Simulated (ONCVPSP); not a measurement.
# Ce: generating and testing an ONCV potential

Task: generate the file, and judge it by its errors in other configurations, its logarithmic derivatives, its ghosts and its cutoff.

Program: ONCVPSP 4.0.1. Reference atom: PBE, scalar-relativistic, spherical and spin-unpolarised. All values are calculated.

### Step 1. The design

Typed settings, in words:

```json
{
 "element": "cerium (Ce, Z = 58)",
 "type": "optimised norm-conserving Vanderbilt (ONCV)",
 "frozen core": "[Kr] 4d10",
 "valence charge": "12",
 "reference configuration": "4f1 5s2 5p6 5d1 6s2",
 "partial waves": "5s+6s: rc 2.65 bohr, ncon 5, nbas 9, qcut 3.6 1/bohr, 2 projectors; 5p: rc 2.30 bohr, ncon 4, nbas 7, qcut 6.9 1/bohr, 1 projector; 5d: rc 3.95 bohr, ncon 3, nbas 7, qcut 3.5 1/bohr, 1 projector; 4f: rc 0.95 bohr, ncon 4, nbas 9, qcut 19.8 1/bohr, 3 projectors, debl 3.4 Ha",
 "local potential": "polynomial inside 0.85 bohr (lpopt 5, dvloc0 4 Ha)",
 "core correction": "Teter function, fcfact 3.25, rcfact 1.55"
}
```

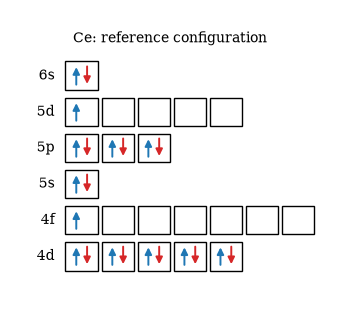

The outer shells as boxes. The arrows follow Hund's rule for the drawing; the calculation itself is spin-unpolarised.

The nodes and maxima of the atom's own shells, from an earlier all-electron run, set the scale for the radii.

All-electron outer shells of the reference configuration (PBE, scalar-relativistic, ld1.x):

```csv
shell,level (eV),outermost node (bohr),outermost maximum (bohr)
4d,-110.49,0.31,0.66
5s,-40.59,0.75,1.37
5p,-23.22,0.81,1.55
4f,-5.38,–,0.71
6s,-3.74,1.82,3.72
5d,-3.06,0.92,2.15
6p,-1.35,2.16,4.90
```

### Step 2. Generation

Ce.dat reads:

```
# ATOM AND REFERENCE CONFIGURATION
# atsym  z   nc   nv     iexc    psfile
  Ce 58.00    9    5        4      upf
#
#   n    l    f
    1    0    2.00
    2    0    2.00
    2    1    6.00
    3    0    2.00
    3    1    6.00
    3    2   10.00
    4    0    2.00
    4    1    6.00
    4    2   10.00
    4    3    1.00
    5    0    2.00
    5    1    6.00
    5    2    1.00
    6    0    2.00
#
# PSEUDOPOTENTIAL AND OPTIMIZATION
# lmax
    3
#
#   l,   rc,      ep,       ncon, nbas, qcut
    0    2.65    0.00    5    9    3.60
    1    2.30    0.00    4    7    6.90
    2    3.95    0.00    3    7    3.50
    3    0.95    0.00    4    9   19.80
#
# LOCAL POTENTIAL
# lloc, lpopt,  rc(5),   dvloc0
    4    5    0.85    4.00
#
# VANDERBILT-KLEINMAN-BYLANDER PROJECTORs
# l, nproj, debl
    0    2    3.10
    1    1    3.50
    2    1    3.20
    3    3    3.40
#
# MODEL CORE CHARGE
# icmod, fcfact, rcfact
    3    3.25    1.55
#
# LOG DERIVATIVE ANALYSIS
# epsh1, epsh2, depsh
   -3.00    5.00    0.02
#
# OUTPUT GRID
# rlmax, drl
    6.00    0.01
#
# TEST CONFIGURATIONS
# ncnf
    4
# nvcnf
#   n    l    f
    5
    4    3    1.00
    5    0    2.00
    5    1    6.00
    5    2    1.00
    6    0    1.00
#
    5
    4    3    1.00
    5    0    2.00
    5    1    6.00
    5    2    1.00
    6    0    0.00
#
    5
    4    3    1.00
    5    0    2.00
    5    1    6.00
    5    2    0.00
    6    0    0.00
#
    5
    4    3    0.00
    5    0    2.00
    5    1    6.00
    5    2    2.00
    6    0    1.00
#
```

On the command line:

```
$ oncvpsp.x < Ce.dat > Ce.out
```

What the program wrote to Ce.out (without the consistency checks and plot data):

```text
ONCVPSP  (Optimized Norm-Conservinng Vanderbilt PSeudopotential)
scalar-relativistic version 4.0.1

#   n    l    f        energy (Ha)
    1    0    2.00    -1.4799411E+03
    2    0    2.00    -2.3695921E+02
    2    1    6.00    -2.1221216E+02
    3    0    2.00    -5.1025506E+01
    3    1    6.00    -4.3156225E+01
    3    2   10.00    -3.1981862E+01
    4    0    2.00    -1.0324820E+01
    4    1    6.00    -7.7563172E+00
    4    2   10.00    -4.0602388E+00
    4    3    1.00    -1.9776557E-01
    5    0    2.00    -1.4916576E+00
    5    1    6.00    -8.5351103E-01
    5    2    1.00    -1.1241853E-01
    6    0    2.00    -1.3761889E-01

Reference configufation results
  iterations    29
  all-electron total energy (Ha)   -8.86045642D+03

Begin loop to  construct optimized pseudo wave functions
and semi-local pseudopoentials for all angular momenta

Calculating optimized projector #   1

 for l=   0

    Fraction of norm inside rc  0.974517
    Optimizing pswf for qcut=   3.60 a_B^-1,  ecut=   6.50 Ha
    Residual kinetic energy error=  5.43D-04 Ha

    Energy error per electron        Cutoff
         Ha          eV             Ha
         0.01000     0.27211        2.33
         0.00100     0.02721        5.75
         0.00010     0.00272       26.01
         0.00001     0.00027       32.89

Calculating optimized projector #   2

 for l=   0

    Fraction of norm inside rc  0.097422
    Optimizing pswf for qcut=   3.60 a_B^-1,  ecut=   6.50 Ha
    Residual kinetic energy error=  4.45D-04 Ha

    Energy error per electron        Cutoff
         Ha          eV             Ha
         0.01000     0.27211        1.84
         0.00100     0.02721        5.46
         0.00010     0.00272       12.49
         0.00001     0.00027       35.78

Calculating optimized projector #   1

 for l=   1

    Fraction of norm inside rc  0.828662
    Optimizing pswf for qcut=   6.90 a_B^-1,  ecut=  23.84 Ha
    Residual kinetic energy error=  6.92D-08 Ha

    Energy error per electron        Cutoff
         Ha          eV             Ha
         0.01000     0.27211        8.60
         0.00100     0.02721       13.02
         0.00010     0.00272       16.03
         0.00001     0.00027       18.60

Calculating optimized projector #   1

 for l=   2

    Fraction of norm inside rc  0.810083
    Optimizing pswf for qcut=   3.50 a_B^-1,  ecut=   6.13 Ha
    Residual kinetic energy error=  2.39D-06 Ha

    Energy error per electron        Cutoff
         Ha          eV             Ha
         0.01000     0.27211        3.32
         0.00100     0.02721        4.32
         0.00010     0.00272        5.02
         0.00001     0.00027        5.69

   Wellstate for l =  3  n =  6
     eigenvalue =   3.2022
     asymptotic potential =   3.7022
     half-point radius =  2.8544

   Wellstate for l =  3  n =  7
     eigenvalue =   6.6022
     asymptotic potential =   7.1022
     half-point radius =  2.6047

Calculating optimized projector #   1

 for l=   3

    Fraction of norm inside rc  0.497570
    Optimizing pswf for qcut=  19.82 a_B^-1,  ecut= 196.39 Ha
    Residual kinetic energy error=  1.08D-06 Ha

    Energy error per electron        Cutoff
         Ha          eV             Ha
         0.01000     0.27211      120.18
         0.00100     0.02721      142.85
         0.00010     0.00272      161.13
         0.00001     0.00027      175.84

Calculating optimized projector #   2

 for l=   3

    Fraction of norm inside rc  0.062393
    Optimizing pswf for qcut=  19.82 a_B^-1,  ecut= 196.39 Ha
    Residual kinetic energy error=  2.10D-07 Ha

    Energy error per electron        Cutoff
         Ha          eV             Ha
         0.01000     0.27211      112.73
         0.00100     0.02721      138.92
         0.00010     0.00272      159.84
         0.00001     0.00027      175.49

Calculating optimized projector #   3

 for l=   3

    Fraction of norm inside rc  0.043260
    Optimizing pswf for qcut=  19.82 a_B^-1,  ecut= 196.39 Ha
    Residual kinetic energy error=  9.37D-07 Ha

    Energy error per electron        Cutoff
         Ha          eV             Ha
         0.01000     0.27211      120.43
         0.00100     0.02721      146.92
         0.00010     0.00272      167.45
         0.00001     0.00027      183.48

Construct Vanderbilt / Kleinmman-Bylander projectors

B matrix Hermiticity error, ll=   0
   1   2    9.1671E-05

  Orthonormal projector coefficients  1.5949E+01  1.1508E+00

B matrix Hermiticity error, ll=   3
   1   2   -5.7621E-04
   1   3    9.1904E-04
   2   3    2.4055E-04

  Orthonormal projector coefficients -3.3825E+01 -1.3613E+01 -2.2592E+00

Model core correction analysis
  based on d2Exc/dn_idn_j

d2excae - all-electron derivatives

   -1.851062D-02   -1.402508D-02   -1.088367D-02   -4.408601D-03
   -1.585221D-03
   -1.402470D-02   -2.637007D-02   -2.298185D-02   -9.152915D-03
   -1.669539D-03
   -1.088336D-02   -2.298185D-02   -2.296350D-02   -1.271378D-02
   -2.591705D-03
   -4.408390D-03   -9.152708D-03   -1.271365D-02   -1.752935D-02
   -1.344632D-02
   -1.584970D-03   -1.669175D-03   -2.590917D-03   -1.344251D-02
   -2.373447D-02

d2excps - pseudofunction derivatives with no core correction

   -8.644643D-02   -3.998222D-02   -1.858268D-02   -4.722397D-03
   -4.036965D-03
   -3.998969D-02   -3.328410D-02   -2.414872D-02   -8.228824D-03
   -2.545801D-03
   -1.859006D-02   -2.414903D-02   -2.483065D-02   -1.250045D-02
   -2.724741D-03
   -4.722785D-03   -8.228451D-03   -1.250009D-02   -1.908179D-02
   -1.381351D-02
   -4.037992D-03   -2.545236D-03   -2.723936D-03   -1.380966D-02
   -2.380733D-02

rms 2nd derivative error    1.568973E-02

rmatch, rhocmatch    1.1656    3.8688

Teter function model core charge with specified parameters

d2excps - pseudofunction derivatives with core correction

   -4.496241D-02   -2.363410D-02   -1.245890D-02   -3.986095D-03
   -2.551200D-03
   -2.363520D-02   -2.183428D-02   -1.860081D-02   -7.438386D-03
   -1.633439D-03
   -1.245921D-02   -1.860060D-02   -2.079770D-02   -1.179485D-02
   -2.400289D-03
   -3.985935D-03   -7.438023D-03   -1.179462D-02   -1.874067D-02
   -1.372027D-02
   -2.551077D-03   -1.633067D-03   -2.399482D-03   -1.371631D-02
   -2.368708D-02

rms 2nd derivative error    6.211272E-03

Pseudoatom total energy  -39.246110

Diagnostic tests using Vanderbilt-Kleinman-Bylander pseudopotentials
  1 or more projectors used as specified by nproj input data

   l    rcore       rmatch      e in        delta e   norm test  slope test

   0   2.6611863   2.7419856  -1.4916576   0.0000006   1.0001086   1.0000999
   0   2.6611863   2.7419856  -0.1376189   0.0000006   1.0000162   1.0000131

   1   2.3052803   2.3752736  -0.8535110  -0.0000018   0.9999972   1.0000034

   2   3.9731959   4.0938307  -0.1124185  -0.0000069   0.9999917   0.9999488

   3   0.9510921   0.9799693  -0.1977656   0.0000579   1.0002238   0.9998926
   3   0.9510921   0.9799693   3.2022344  -0.0000782   1.0005972   1.0005972
   3   0.9510921   0.9799693   6.6022344   0.0003425   1.0007186   1.0007186

 Testing for bound ghosts
   n   l    E NL Schr. Eq   E Basis Diag.   E Cutoff

       0                       -9.506450     49.65  WARNING - GHOST(-)
   1   0       -1.491657       -1.491647     49.65
   2   0       -0.137618       -0.126683     49.65

       1                       -5.092741     29.25  WARNING - GHOST(-)
   2   1       -0.853513       -0.853488     29.25

   3   2       -0.112425       -0.112299     11.70

   4   3       -0.197708       -0.164278    674.32

 Testing for highly-localized positive-energy ghosts
       l    <radius>/rc     E Basis Diag.   E Cutoff

       2        0.314249        0.565862     11.70  WARNING - GHOST(+)

Test configuration 0

   n   l     f        eae           eps        diff
   1   0  2.0000-1479.94110866
   2   0  2.0000 -236.95921040
   2   1  6.0000 -212.21215917
   3   0  2.0000  -51.02550606
   3   1  6.0000  -43.15622483
   3   2 10.0000  -31.98186178
   4   0  2.0000  -10.32482030
   4   1  6.0000   -7.75631720
   4   2 10.0000   -4.06023881
   4   3  1.0000   -0.19776557   -0.19770763    5.79D-05
   5   0  2.0000   -1.49165757   -1.49165702    5.51D-07
   5   1  6.0000   -0.85351103   -0.85351283   -1.80D-06
   5   2  1.0000   -0.11241853   -0.11242542   -6.89D-06
   6   0  2.0000   -0.13761889   -0.13761827    6.21D-07

    Total energies and differences
      AE_ref= -8.86045642D+03  AE_tst= -8.86045642D+03  dif=  0.00D+00
      PS_ref= -3.92461097D+01  PS_tst= -3.92461097D+01  dif=  2.84D-14
      PSP excitation error= -2.84D-14

Test configuration 1

   n   l     f        eae           eps        diff
   1   0  2.0000-1480.16007880
   2   0  2.0000 -237.17727305
   2   1  6.0000 -212.43027002
   3   0  2.0000  -51.24341272
   3   1  6.0000  -43.37413539
   3   2 10.0000  -32.19975493
   4   0  2.0000  -10.54259113
   4   1  6.0000   -7.97405561
   4   2 10.0000   -4.27786647
   4   3  1.0000   -0.41470364   -0.41746339   -2.76D-03
   5   0  2.0000   -1.70862914   -1.71021770   -1.59D-03
   5   1  6.0000   -1.06993806   -1.07053796   -6.00D-04
   5   2  1.0000   -0.31469321   -0.31469604   -2.83D-06
   6   0  1.0000   -0.31201117   -0.31226336   -2.52D-04

    Total energies and differences
      AE_ref= -8.86045642D+03  AE_tst= -8.86023334D+03  dif=  2.23D-01
      PS_ref= -3.92461097D+01  PS_tst= -3.90228975D+01  dif=  2.23D-01
      PSP excitation error= -1.28D-04

Test configuration 2

   n   l     f        eae           eps        diff
   1   0  2.0000-1480.41747061
   2   0  2.0000 -237.43339831
   2   1  6.0000 -212.68646148
   3   0  2.0000  -51.49912321
   3   1  6.0000  -43.62985240
   3   2 10.0000  -32.45548012
   4   0  2.0000  -10.79787533
   4   1  6.0000   -8.22927087
   4   2 10.0000   -4.53288251
   4   3  1.0000   -0.66805954   -0.67555676   -7.50D-03
   5   0  2.0000   -1.96141576   -1.96575985   -4.34D-03
   5   1  6.0000   -1.32058656   -1.32239121   -1.80D-03
   5   2  1.0000   -0.54588356   -0.54561444    2.69D-04

    Total energies and differences
      AE_ref= -8.86045642D+03  AE_tst= -8.85982612D+03  dif=  6.30D-01
      PS_ref= -3.92461097D+01  PS_tst= -3.86149086D+01  dif=  6.31D-01
      PSP excitation error= -9.00D-04

Test configuration 3

   n   l     f        eae           eps        diff
   1   0  2.0000-1480.81149717
   2   0  2.0000 -237.83077466
   2   1  6.0000 -213.08373478
   3   0  2.0000  -51.89343533
   3   1  6.0000  -44.02418306
   3   2 10.0000  -32.85042818
   4   0  2.0000  -11.18922491
   4   1  6.0000   -8.62048481
   4   2 10.0000   -4.92396187
   4   3  1.0000   -1.05268605   -1.04554107    7.14D-03
   5   0  2.0000   -2.33978250   -2.33443327    5.35D-03
   5   1  6.0000   -1.68760204   -1.68266438    4.94D-03

    Total energies and differences
      AE_ref= -8.86045642D+03  AE_tst= -8.85912132D+03  dif=  1.34D+00
      PS_ref= -3.92461097D+01  PS_tst= -3.79139311D+01  dif=  1.33D+00
      PSP excitation error=  2.92D-03

Test configuration 4

   n   l     f        eae           eps        diff
   1   0  2.0000-1480.43234002
   2   0  2.0000 -237.47695807
   2   1  6.0000 -212.72520235
   3   0  2.0000  -51.59104607
   3   1  6.0000  -43.72069508
   3   2 10.0000  -32.54181751
   4   0  2.0000  -10.85596085
   4   1  6.0000   -8.27774614
   4   2 10.0000   -4.56390788
   5   0  2.0000   -1.83541777   -1.87841715   -4.30D-02
   5   1  6.0000   -1.17010640   -1.17679951   -6.69D-03
   5   2  2.0000   -0.36146442   -0.35573316    5.73D-03
   6   0  1.0000   -0.32879093   -0.33406882   -5.28D-03

    Total energies and differences
      AE_ref= -8.86045642D+03  AE_tst= -8.86004390D+03  dif=  4.13D-01
      PS_ref= -3.92461097D+01  PS_tst= -3.88140521D+01  dif=  4.32D-01
      PSP excitation error= -1.95D-02
```

Wall time 6.5 s (1 thread of AMD EPYC 9R45, shared host).

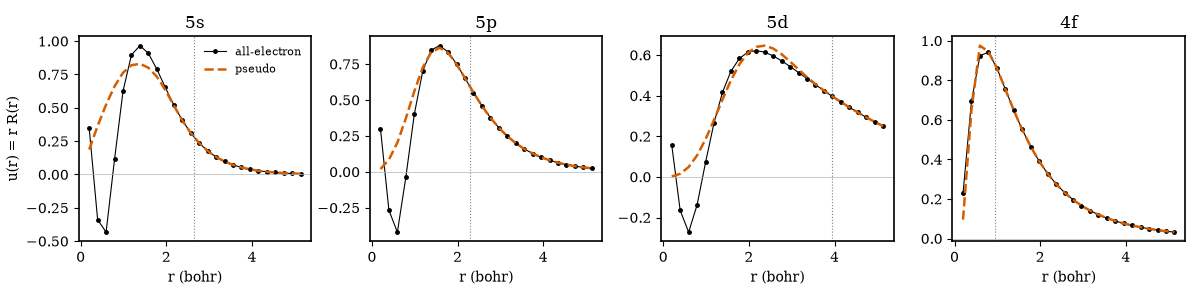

Bound waves of the atom and their pseudo partners (5s, 5p, 5d, 4f), with the matching radii dotted. The curves join 26 sampled radii, too few to resolve the innermost nodes.

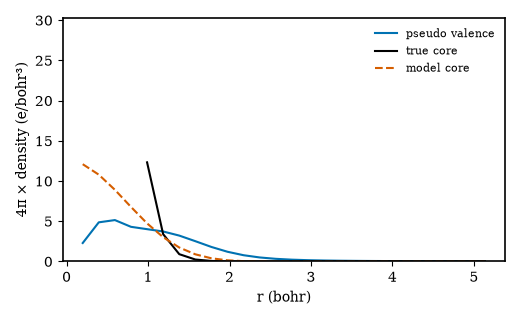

Valence density, true core and model core. The true core is left out near the nucleus, where the program caps it.

### Step 3. Transferability, from the output's test configurations

The tests as a table, with energies relative to 4f1 5s2 5p6 5d1 6s2.

```tsv
valence configuration	charge	ΔE all-electron (eV)	error AE − PS (meV)
4f1 5s2 5p6 5d1 6s1	+1	6.070	-3.5
4f1 5s2 5p6 5d1 6s0	+2	17.151	-24
4f1 5s2 5p6 5d0 6s0	+3	36.330	+79
4f0 5s2 5p6 5d2 6s1	+1	11.226	-531
```

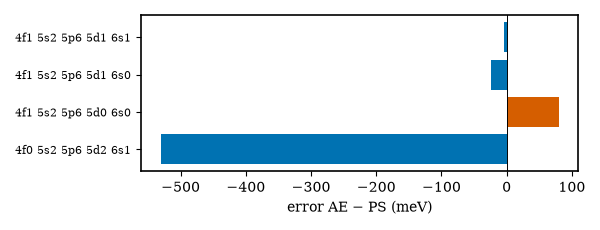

Error of the potential in each test configuration.

### Step 4. Scattering by logarithmic derivatives

Taken from the files of the generation run. The phase is arctan(r·R′/R) of the radial function R, unwrapped, with energies in Ha. A pole is an energy at which the radial function vanishes at the test radius. The pseudo phase is shifted by a multiple of π to meet the all-electron one at the reference energy. Levels narrower than the energy grid can be missing from the poles. The last column is the largest difference on the grid between −0.5 and +0.5 Ha.

```tsv
channel	radius (bohr)	reference (Ha)	poles AE	poles PS	window around the reference with phases within 0.05 rad (Ha)	largest difference near zero (rad)
s	2.69	-0.14	-1.39, 2.18	-1.39, 2.03, 3.93	below 2.5	0.002
p	2.33	-0.85	-0.33, 4.71	-0.34, 3.91	below 0.9	0.009
d	4.02	-0.11	0.00, 1.35, 3.53	0.00, 0.56, 1.61, 4.25	below 0.3	0.060
f	0.96	-0.20	3.22	3.22	the whole range	0.000
```

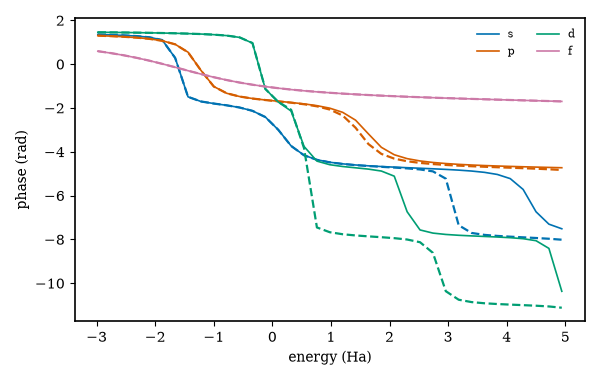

Phases by channel: all-electron solid, pseudo dashed.

### Step 5. Plane-wave cutoff and ghosts

Read off the output, the cutoffs (Ha) at which the residual kinetic energy of the hardest occupied pseudo-wave falls to 1 and 0.1 mHa per electron: 143 Ha and 161 Ha.

The program's own ghost test: GHOST(-) flagged for s at -258.7 eV, p at -138.6 eV; GHOST(+) flagged for d at 15.4 eV.

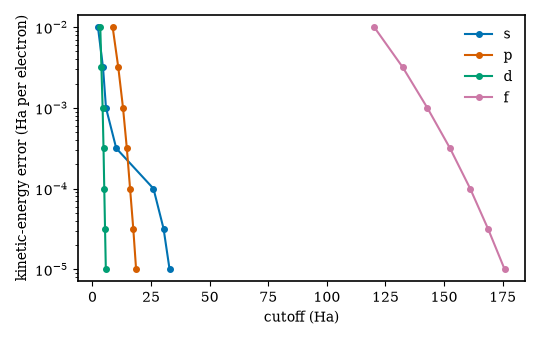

Convergence profile of the first projector's wave in each channel.

### Step 6. Results

| quantity | value |
| --- | --- |
| cutoffs for 1 and 0.1 mHa per electron, occupied waves | 143 Ha and 161 Ha |
| bound ghosts | s at -258.68 eV, p at -138.58 eV |
| GHOST(+) flags | d at 15 eV |
| largest test error (AE − PS) | -531 meV, for 4f0 5s2 5p6 5d2 6s1 |
| largest phase difference near zero energy, channels read | 0.060 rad |
| rms error of d²Exc/dn², without and with the model core | 15.69 and 6.21 mHa |

In words: A bound ghost (s, p) makes it unfit for use: electrons can fall into a state that the atom doesn't have. The worst unpolarised test, 4f0 5s2 5p6 5d2 6s1, is off by 531 meV on 11.2 eV; by total energies transferability rates as poor. The potential is very hard: the looser tolerance needs 143 Ha. At the looser tolerance the 4f wave is the slowest; 5p needs 13 Ha. Near zero energy the largest phase difference among the channels read is 0.06 rad, in the d channel. The pseudo curves have a pole with no partner nearby in the atom's: d at 0.56 Ha. At positive energy that is a spurious or a displaced resonance. The program also flags highly localised states, GHOST(+) (d). These are tests on the free atom; a crystal test is still owed.
